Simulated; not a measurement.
AlFH6N2

The calculation's input:

```
crystal:
  periodic: [false, false, false]
  atoms:
    - { symbol: Al, position_ang: [0.09563, 0.424723, 0.077649] }
    - { symbol: F, position_ang: [0.957571, -2.276721, 1.268417] }
    - { symbol: "N", position_ang: [0.714356, 0.394944, -1.581247] }
    - { symbol: "N", position_ang: [-1.625895, 0.596047, 0.45713] }
    - { symbol: H, position_ang: [1.273255, -1.478735, 1.577355] }
    - { symbol: H, position_ang: [1.107983, 0.40263, 1.244788] }
    - { symbol: H, position_ang: [1.694174, 0.276955, -1.810935] }
    - { symbol: H, position_ang: [0.16438, 0.410982, -2.431601] }
    - { symbol: H, position_ang: [-2.393725, 0.597095, -0.203554] }
    - { symbol: H, position_ang: [-1.987729, 0.652081, 1.401898] }
basis:
  gaussian: { orbitals: def2-SVP }
hamiltonian:
  xc: pbe0
  dispersion: d4
relax:
  f_tol: 0.03
  max_steps: 50
output:
  orbitals: {}
```

Run with:

```sh
dft run input.yaml --threads 2 --pin off --max-ram 3072MiB --backend cpu --events-out ev --progress --plain --runs-dir out
```

The fields are those of the relaxed geometry.

The calculation used RKS PBE0-D4/def2-SVP.

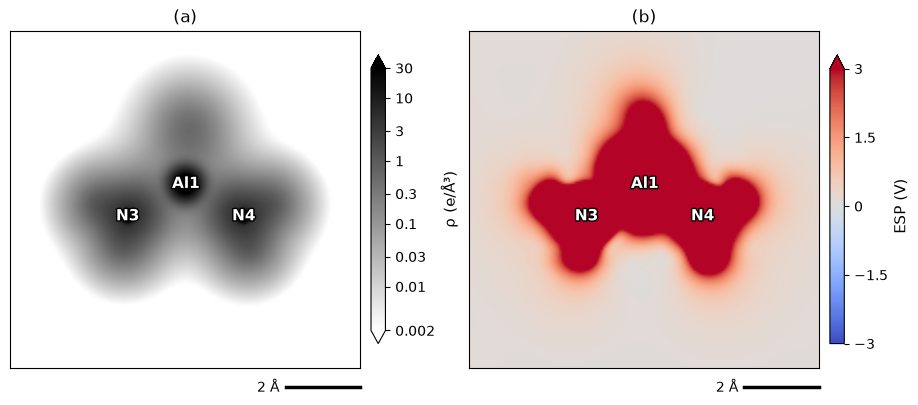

Figure 1. (a) electron density; (b) electrostatic potential on the plane of atoms N3, Al1 and N4.

Describe what can be read from this map.

Answer. The section cuts through Al and N sites. Al–N (1.77 Å): ρ at the midpoint is about 0.84 e/Å³. The potential has no marked negative region in this plane.

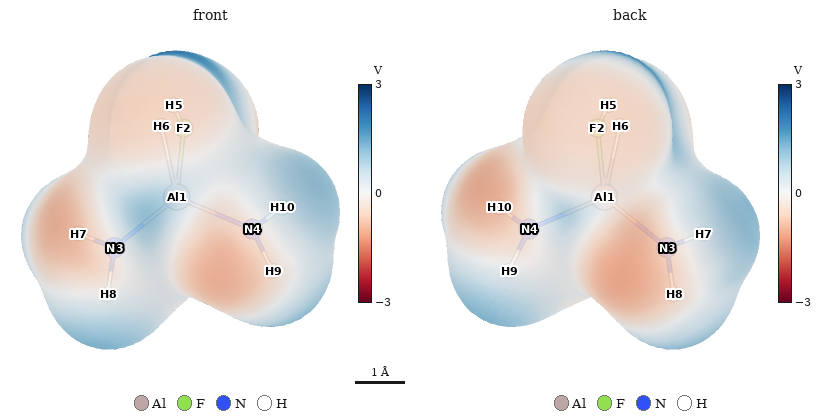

Figure 2. The electrostatic potential painted on the density surface at 0.002 e/bohr³, seen from the front and from behind; the colour scale runs from red (negative) to blue (positive).

Describe the electrostatic potential map.

Answer. The most negative region (about −1.2 V) lies over N3, the most positive (about +2.0 V) over H5. N3 is a likely acceptor of a hydrogen bond.

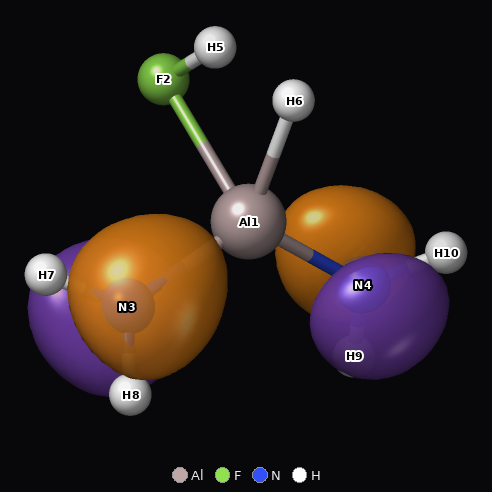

Figure 3. The HOMO at ±0.15 Å⁻³ᐟ² (orange and purple are the two phases), seen at an oblique angle.

Where does this orbital lie, and at what energy?

Answer. It lies mainly on N3 (about 50 %) and N4 (about 30 %); largely a combination of lone pairs on N3 and N4. Its energy is −6.58 eV.

The PBE0-D4/def2-SVP relaxation behind this (10 atoms in its input) took 48 s of wall time on 2 threads of Intel Xeon 6975P-C (Granite Rapids), with a peak memory of 0.19 GiB. The host was shared, and the program was a development build.
